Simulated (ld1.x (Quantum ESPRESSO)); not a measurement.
**W: related potentials compared**

One potential is built and tested. Then a few of its settings are changed, to learn what that costs or gains.

Program: ld1.x (Quantum ESPRESSO) 7.5. Reference atom: LDA (PZ), scalar-relativistic, spherical and spin-unpolarised. All values are calculated.

1 further run of the same task is left out (it didn't finish).

## 1. Settings

Typed settings, in words:

```json
{
 "element": "tungsten (W, Z = 74)",
 "type": "norm-conserving Troullier–Martins (Kleinman–Bylander form)",
 "frozen core": "[Xe] 4f14",
 "valence charge": "6",
 "reference configuration": "5d3 6s0 6p0 (charge +3)",
 "partial waves": "6s (bound, empty): rc 3.08 bohr; 6p (bound, empty): rc 2.45 bohr; 5d (bound): rc 1.90 bohr",
 "local potential": "all-electron potential smoothed inside 2.10 bohr (lloc = -2)",
 "core correction": "Bessel-smoothed model core inside 1.45 bohr"
}
```

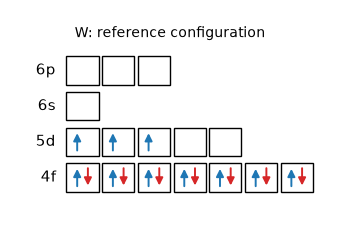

The outer shells as boxes. The arrows follow Hund's rule for the drawing; the calculation itself is spin-unpolarised.

## 2. Generation of the first potential

The input, W.in:

```
 &input
   title='W', zed=74., rel=1, dft='PZ', iswitch=3,
   config='[Xe] 4f14 5d3 6s0 6p0',
   nld=3, rlderiv=3.35, eminld=-4.0, emaxld=5.0, deld=0.02
 /
 &inputp
   pseudotype=2, tm=.true., lloc=-2, rcloc=2.10,
   nlcc=.true., new_core_ps=.true., rcore=1.45,
   file_pseudopw='W.UPF', file_wfcaegen='ae.wfc', file_wfcncgen='nc.wfc', file_beta='beta', file_chi='chi'
 /
3
6S  1  0   0.00   0.00  3.08  3.08  0.0
6P  2  1   0.00   0.00  2.45  2.45  0.0
5D  3  2   3.00   0.00  1.90  1.90  0.0
 &test
   configts(1)='5d3 6s0 6p0'
 /
```

Started as:

```console
$ ld1.x < W.in > W.out
```

Output in W.out (without the banner and most projector matrices):

```text
     Program LD1 v.7.5
     --------------------------- All-electron run ----------------------------

     W
     scalar relativistic calculation

     atomic number is 74.00
     dft =PZ   lsd =0 sic =0 latt =0  beta=0.20 tr2=1.0E-14
     Exchange-correlation= PZ
                           (   1   1   0   0   0   0   0)
     mesh =1273 r(mesh) =  99.08072 a.u. xmin = -7.00 dx = 0.01250
     1 Ry =  13.60569312 eV, c = 137.03599908

     n l     nl                  e(Ry)          e(Ha)          e(eV)
     1 0     1S 1( 2.00)     -5105.8861     -2552.9430    -69469.1188
     2 0     2S 1( 2.00)      -883.1345      -441.5673    -12015.6573
     2 1     2P 1( 6.00)      -772.8800      -386.4400    -10515.5679
     3 0     3S 1( 2.00)      -205.0077      -102.5038     -2789.2716
     3 1     3P 1( 6.00)      -172.3638       -86.1819     -2345.1290
     4 0     4S 1( 2.00)       -43.9481       -21.9741      -597.9446
     4 1     4P 1( 6.00)       -33.2362       -16.6181      -452.2010
     3 2     3D 1(10.00)      -134.7604       -67.3802     -1833.5080
     5 0     5S 1( 2.00)        -7.9601        -3.9800      -108.3024
     5 1     5P 1( 6.00)        -5.3003        -2.6502       -72.1147
     4 2     4D 1(10.00)       -19.6603        -9.8301      -267.4914
     4 3     4F 1(14.00)        -4.6052        -2.3026       -62.6574
     5 2     5D 1( 3.00)        -2.3105        -1.1553       -31.4361
     6 0     6S 1( 0.00)        -2.1063        -1.0531       -28.6575
     6 1     6P 1( 0.00)        -1.5390        -0.7695       -20.9395

     final scf error:  4.6E-15 reached in  25 iterations

     Etot =  -32262.463559 Ry,  -16131.231779 Ha, -438953.178571 eV

     Ekin =   35546.797090 Ry,   17773.398545 Ha,  483638.812717 eV
     Encl =  -79641.272219 Ry,  -39820.636110 Ha,-1083574.709739 eV
     Eh   =   12456.922278 Ry,    6228.461139 Ha,  169485.061773 eV
     Exc  =    -624.910708 Ry,    -312.455354 Ha,   -8502.343322 eV

     normalization and overlap integrals

     s(1S/1S) =  1.000000  <r> =   0.0184  <r2> =    0.0005  r(max) =   0.0115
     s(2S/2S) =  1.000000  <r> =   0.0776  <r2> =    0.0071  r(max) =   0.0661
     s(2P/2P) =  1.000000  <r> =   0.0695  <r2> =    0.0059  r(max) =   0.0541
     s(3S/3S) =  1.000000  <r> =   0.2012  <r2> =    0.0463  r(max) =   0.1865
     s(3P/3P) =  1.000000  <r> =   0.2014  <r2> =    0.0470  r(max) =   0.1842
     s(4S/4S) =  1.000000  <r> =   0.4498  <r2> =    0.2284  r(max) =   0.4204
     s(4P/4P) =  1.000000  <r> =   0.4783  <r2> =    0.2603  r(max) =   0.4419
     s(3D/3D) =  1.000000  <r> =   0.1824  <r2> =    0.0390  r(max) =   0.1490
     s(5S/5S) =  1.000000  <r> =   1.0628  <r2> =    1.2685  r(max) =   0.9593
     s(5P/5P) =  1.000000  <r> =   1.2357  <r2> =    1.7271  r(max) =   1.0870
     s(4D/4D) =  1.000000  <r> =   0.5116  <r2> =    0.3034  r(max) =   0.4531
     s(4F/4F) =  1.000000  <r> =   0.6063  <r2> =    0.4609  r(max) =   0.4257
     s(5D/5D) =  1.000000  <r> =   1.7549  <r2> =    3.5599  r(max) =   1.4311
     s(6S/6S) =  1.000000  <r> =   2.5818  <r2> =    7.4265  r(max) =   2.3595
     s(6P/6P) =  1.000000  <r> =   3.1081  <r2> =   10.7839  r(max) =   2.8461

     ------------------------ End of All-electron run ------------------------

     --------------------- Generating NC pseudopotential ---------------------

      Generating local potential from pseudized AE potential:
      Matching radius rcloc =   2.1000
      Enforcing V''(0)=0 (lloc=-2)

      Local pseudo, rcloc= 2.108 Estimated cut-off energy=     6.92 Ry

      Computing core charge for nlcc:

       r > 1.47 : true rho core
      Core charge pseudized with two Bessel functions
      Integrated core pseudo-charge :  16.76

      Wfc   6S  rcut= 3.068  Using Troullier-Martins method

      Wfc   6P  rcut= 2.450  Using Troullier-Martins method

      Wfc   5D  rcut= 1.908  Using Troullier-Martins method

     ------------------- End of pseudopotential generation -------------------

     [... the all-electron block is printed once more ...]


     Computing logarithmic derivative in   3.36930
     Computing logarithmic derivative in   3.36930
     Computing the partial wave expansion
     R is outside the sphere for l=    0 j= 0.00
     R is outside the sphere for l=    1 j= 0.00
     R is outside the sphere for l=    2 j= 0.00

     ---------------------- Testing the pseudopotential ----------------------

     W
     scalar relativistic calculation

     atomic number is 74.00   valence charge is  6.00
     dft =PZ   lsd =0 sic =0 latt =0  beta=0.20 tr2=1.0E-14
     mesh =1273 r(mesh) =  99.08072 xmin = -7.00 dx = 0.01250

     n l     nl             e AE (Ry)        e PS (Ry)    De AE-PS (Ry)
     3 2     5D   1( 3.00)       -2.31051       -2.31051        0.00000
     1 0     6S   1( 0.00)       -2.10629       -2.10629        0.00000
     2 1     6P   1( 0.00)       -1.53902       -1.53902       -0.00000

     eps = 4.8E-17  iter =  4

     Etot =  -32262.463559 Ry,  -16131.231779 Ha, -438953.178571 eV
     Etotps =   -41.098619 Ry,     -20.549309 Ha,    -559.175197 eV

     Ekin =      11.598789 Ry,       5.799394 Ha,     157.809563 eV
     Encl =     -20.141359 Ry,     -10.070679 Ha,    -274.037146 eV
     Ehrt =       4.620496 Ry,       2.310248 Ha,      62.865047 eV
     Ecxc =     -33.426470 Ry,     -16.713235 Ha,    -454.790292 eV
     (Ecc =     -29.727949 Ry,     -14.863974 Ha,    -404.469351 eV)
     Epseu=      -3.750075 Ry,      -1.875037 Ha,     -51.022369 eV

     ---------------------- End of pseudopotential test ----------------------
```

Run time: 3.5 s. Hardware: 1 thread, shared host. This counts the later configuration tests of the new file too.

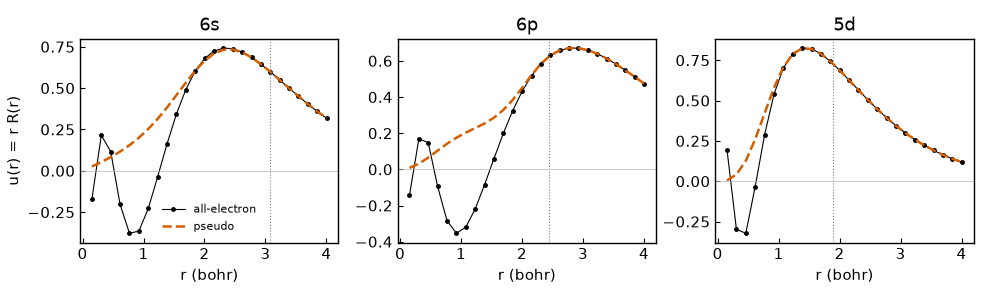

All-electron and pseudo partial waves (6s, 6p, 5d), with the matching radii dotted. The curves join 26 sampled radii, too few to resolve the innermost nodes.

## 3. Transferability test

The input, W.test.in:

```
 &input
   title='W', zed=74., rel=1, dft='PZ', iswitch=2,
   config='[Xe] 4f14 5d3 6s0 6p0'
 /
 &test
   file_pseudo='W.UPF', nconf=10,
   configts(1)='5d3 6s0 6p0',
   configts(2)='5d4 6s2 6p0',
   configts(3)='5d4 6s1 6p0',
   configts(4)='5d4 6s0 6p0',
   configts(5)='5d2 6s0 6p0',
   configts(6)='5d4.5 6s1.5 6p0',
   configts(7)='5d3 6s2 6p0',
   configts(8)='5d4 6s1 6p1',
   configts(9)='5d3 6s0 6p0', lsdts(9)=1,
   configts(10)='5d4 6s2 6p0', lsdts(10)=1
 /
```

Started as:

```console
$ ld1.x < W.test.in > W.test.out
```

W.test.out, the pseudopotential blocks, each with the warnings that came before it:

```text
     ---------------------- Testing the pseudopotential ----------------------

     W
     scalar relativistic calculation

     atomic number is 74.00   valence charge is  6.00
     dft =PZ   lsd =0 sic =0 latt =0  beta=0.20 tr2=1.0E-14
     mesh =1273 r(mesh) =  99.08072 xmin = -7.00 dx = 0.01250

     n l     nl             e AE (Ry)        e PS (Ry)    De AE-PS (Ry)
     3 2     5D   1( 3.00)       -2.31051       -2.31051        0.00000
     1 0     6S   1( 0.00)       -2.10629       -2.10629        0.00000
     2 1     6P   1( 0.00)       -1.53902       -1.53902       -0.00000

     eps = 1.2E-16  iter =  4

     Etot =  -32262.463559 Ry,  -16131.231779 Ha, -438953.178570 eV
     Etotps =   -41.098619 Ry,     -20.549309 Ha,    -559.175197 eV

     Ekin =      11.598789 Ry,       5.799394 Ha,     157.809563 eV
     Encl =     -20.141359 Ry,     -10.070679 Ha,    -274.037145 eV
     Ehrt =       4.620496 Ry,       2.310248 Ha,      62.865047 eV
     Ecxc =     -33.426470 Ry,     -16.713235 Ha,    -454.790292 eV
     (Ecc =     -29.727949 Ry,     -14.863974 Ha,    -404.469351 eV)
     Epseu=      -3.750075 Ry,      -1.875037 Ha,     -51.022369 eV

     ---------------------- End of pseudopotential test ----------------------

     BEWARE! Errors in PS-KS equations
     Warning: n=1, l=0 expected 0 nodes, found 1
     Warning: n=2, l=1 expected 0 nodes, found 2
     Warning: n=3, l=2 expected 0 nodes, found 1
     ---------------------- Testing the pseudopotential ----------------------

     W
     [...]
     n l     nl             e AE (Ry)        e PS (Ry)    De AE-PS (Ry)
     3 2     5D   1( 4.00)       -0.34408       -0.00928       -0.33479  !
     1 0     6S   1( 2.00)       -0.43445       -1.24084        0.80639  !
     2 1     6P   1( 0.00)       -0.10788       -0.10788        0.00000

     eps = 7.4E-15  iter = 40

     Etot =  -32266.202044 Ry,  -16133.101022 Ha, -439004.043258 eV
     Etotps =   -32.246772 Ry,     -16.123386 Ha,    -438.739682 eV
     dEtot_ae =      -3.738486 Ry
     dEtot_ps =       8.851847 Ry,   Delta E=     -12.590333 Ry

     [...]
     ---------------------- End of pseudopotential test ----------------------

     ---------------------- Testing the pseudopotential ----------------------

     W
     [...]
     n l     nl             e AE (Ry)        e PS (Ry)    De AE-PS (Ry)
     3 2     5D   1( 4.00)       -0.88178       -0.87431       -0.00747  !
     1 0     6S   1( 1.00)       -0.91774       -0.92265        0.00491
     2 1     6P   1( 0.00)       -0.51435       -0.52274        0.00839  !

     eps = 5.1E-15  iter = 51

     Etot =  -32265.530750 Ry,  -16132.765375 Ha, -438994.909832 eV
     Etotps =   -44.161894 Ry,     -22.080947 Ha,    -600.853173 eV
     dEtot_ae =      -3.067191 Ry
     dEtot_ps =      -3.063275 Ry,   Delta E=      -0.003916 Ry

     [...]
     ---------------------- End of pseudopotential test ----------------------

     ---------------------- Testing the pseudopotential ----------------------

     W
     [...]
     n l     nl             e AE (Ry)        e PS (Ry)    De AE-PS (Ry)
     3 2     5D   1( 4.00)       -1.48452       -1.47079       -0.01373  !
     1 0     6S   1( 0.00)       -1.44383       -1.44603        0.00220
     2 1     6P   1( 0.00)       -0.96813       -0.97481        0.00669  !

     eps = 7.0E-17  iter =  7

     Etot =  -32264.352829 Ry,  -16132.176414 Ha, -438978.883401 eV
     Etotps =   -42.979893 Ry,     -21.489946 Ha,    -584.771228 eV
     dEtot_ae =      -1.889270 Ry
     dEtot_ps =      -1.881274 Ry,   Delta E=      -0.007997 Ry

     [...]
     ---------------------- End of pseudopotential test ----------------------

     ---------------------- Testing the pseudopotential ----------------------

     W
     [...]
     n l     nl             e AE (Ry)        e PS (Ry)    De AE-PS (Ry)
     3 2     5D   1( 2.00)       -3.22206       -3.25382        0.03176  !
     1 0     6S   1( 0.00)       -2.82757       -2.86132        0.03375  !
     2 1     6P   1( 0.00)       -2.17222       -2.18883        0.01660  !

     eps = 7.6E-16  iter =  5

     Etot =  -32259.704305 Ry,  -16129.852152 Ha, -438915.637006 eV
     Etotps =   -38.324406 Ry,     -19.162203 Ha,    -521.430110 eV
     dEtot_ae =       2.759254 Ry
     dEtot_ps =       2.774213 Ry,   Delta E=      -0.014959 Ry

     [...]
     ---------------------- End of pseudopotential test ----------------------

     BEWARE! Errors in PS-KS equations
     ---------------------- Testing the pseudopotential ----------------------

     W
     [...]
     n l     nl             e AE (Ry)        e PS (Ry)    De AE-PS (Ry)
     3 2     5D   1( 4.50)       -0.29890       -0.03209       -0.26681  !
     1 0     6S   1( 1.50)       -0.41349       -0.16126       -0.25223  !
     2 1     6P   1( 0.00)       -0.09935       -0.09935        0.00000

     eps = 7.2E-15  iter = 36

     Etot =  -32266.150814 Ry,  -16133.075407 Ha, -439003.346235 eV
     Etotps =   -30.114231 Ry,     -15.057115 Ha,    -409.724980 eV
     dEtot_ae =      -3.687255 Ry
     dEtot_ps =      10.984388 Ry,   Delta E=     -14.671644 Ry

     [...]
     ---------------------- End of pseudopotential test ----------------------

     ---------------------- Testing the pseudopotential ----------------------

     W
     [...]
     n l     nl             e AE (Ry)        e PS (Ry)    De AE-PS (Ry)
     3 2     5D   1( 3.00)       -1.01056       -1.01489        0.00434
     1 0     6S   1( 2.00)       -0.98434       -0.98659        0.00225
     2 1     6P   1( 0.00)       -0.55555       -0.55998        0.00443

     eps = 4.3E-15  iter =  7

     Etot =  -32265.536191 Ry,  -16132.768095 Ha, -438994.983859 eV
     Etotps =   -44.173028 Ry,     -22.086514 Ha,    -601.004662 eV
     dEtot_ae =      -3.072632 Ry
     dEtot_ps =      -3.074409 Ry,   Delta E=       0.001777 Ry

     [...]
     ---------------------- End of pseudopotential test ----------------------

     BEWARE! Errors in PS-KS equations
     ---------------------- Testing the pseudopotential ----------------------

     W
     [...]
     n l     nl             e AE (Ry)        e PS (Ry)    De AE-PS (Ry)
     3 2     5D   1( 4.00)       -0.44864       -0.96779        0.51915  !
     1 0     6S   1( 1.00)       -0.51276       -1.13766        0.62490  !
     2 1     6P   1( 1.00)       -0.16578       -0.57839        0.41261  !

     eps = 5.5E-15  iter = 72

     Etot =  -32265.865880 Ry,  -16132.932940 Ha, -438999.469512 eV
     Etotps =   -44.894334 Ry,     -22.447167 Ha,    -610.818531 eV
     dEtot_ae =      -3.402321 Ry
     dEtot_ps =      -3.795715 Ry,   Delta E=       0.393394 Ry

     [...]
     ---------------------- End of pseudopotential test ----------------------

     ---------------------- Testing the pseudopotential ----------------------

     W
     [...]
     n l     nl             e AE (Ry)        e PS (Ry)    De AE-PS (Ry)
     3 2     5D   1( 3.00)       -2.37127       -2.37185        0.00058
     1 0     6S   1( 0.00)       -2.15252       -2.15530        0.00278
     2 1     6P   1( 0.00)       -1.57098       -1.57343        0.00244
     3 2     5D   2( 0.00)       -2.22030       -2.22155        0.00125
     1 0     6S   2( 0.00)       -2.02534       -2.02355       -0.00178
     2 1     6P   2( 0.00)       -1.47690       -1.47478       -0.00212

     eps = 8.3E-16  iter =  5

     Etot =  -32262.573469 Ry,  -16131.286734 Ha, -438954.673973 eV
     Etotps =   -41.208271 Ry,     -20.604136 Ha,    -560.667094 eV
     dEtot_ae =      -0.109910 Ry
     dEtot_ps =      -0.109652 Ry,   Delta E=      -0.000258 Ry

     [...]
     ---------------------- End of pseudopotential test ----------------------

     BEWARE! Errors in PS-KS equations
     ---------------------- Testing the pseudopotential ----------------------

     W
     [...]
     n l     nl             e AE (Ry)        e PS (Ry)    De AE-PS (Ry)
     3 2     5D   1( 4.00)       -0.39529       -0.00615       -0.38915  !
     1 0     6S   1( 1.00)       -0.46860       -0.60918        0.14058  !
     2 1     6P   1( 0.00)       -0.12267       -0.12267        0.00000
     3 2     5D   2( 0.00)       -0.25156       -0.25156        0.00000
     1 0     6S   2( 1.00)       -0.37729       -0.49048        0.11319  !
     2 1     6P   2( 0.00)       -0.08560       -0.08560        0.00000

     eps = 2.4E-16  iter = 30

     Etot =  -32266.344182 Ry,  -16133.172091 Ha, -439005.977145 eV
     Etotps =   -30.852188 Ry,     -15.426094 Ha,    -419.765402 eV
     dEtot_ae =      -3.880624 Ry
     dEtot_ps =      10.246431 Ry,   Delta E=     -14.127055 Ry

     [...]
     ---------------------- End of pseudopotential test ----------------------
```

4 tests gave no usable energy difference (5d4 6s2 6p0; 5d4.5 6s1.5 6p0; 5d4 6s1 6p1).

Excitation and ionisation energies from 5d3 6s0 6p0, with the error of the potential. Spin-polarised rows fill open shells by Hund's rule and count from the unpolarised reference.

```tsv
valence configuration	charge	ΔE all-electron (eV)	error AE − PS (meV)
5d4 6s1 6p0	+1	-41.731	-53
5d4 6s0 6p0	+2	-25.705	-109
5d2 6s0 6p0	+4	37.542	-204
5d3 6s2 6p0	+1	-41.805	+24
5d3 6s0 6p0 (spin-polarised)	+3	-1.495	-3.5
```

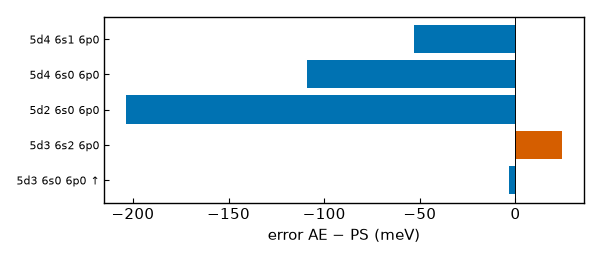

Error of the potential in each test configuration; ↑ marks spin-polarised tests.

## 4. Logarithmic derivatives

Taken from the files of the generation run. The phase is arctan(r·u′/u) with u = r·R, unwrapped, with energies in Ry. A pole is an energy at which the radial function vanishes at the test radius. The pseudo phase is shifted by a multiple of π to meet the all-electron one at the reference energy. Levels narrower than the energy grid can be missing from the poles. The last column is the largest difference on the grid between −1 and +1 Ry.

```tsv
channel	radius (bohr)	reference (Ry)	poles AE	poles PS	window around the reference with phases within 0.05 rad (Ry)	largest difference near zero (rad)
s	3.37	-2.11	-1.49, 3.72	-1.60, -1.18, 3.66	below -1.6	3.093
p	3.37	-1.54	-0.41	-0.68, 0.68	below -0.7	2.975
d	3.37	-2.31	-2.20, 1.51	-2.20, 1.60	below -0.5	0.061
```

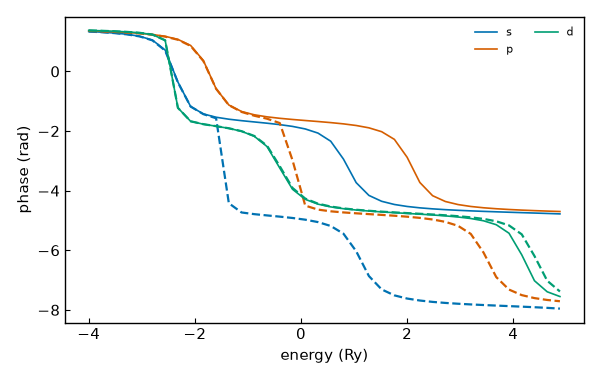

Phases by channel: all-electron solid, pseudo dashed.

(Part 1 of 2 ends here.)
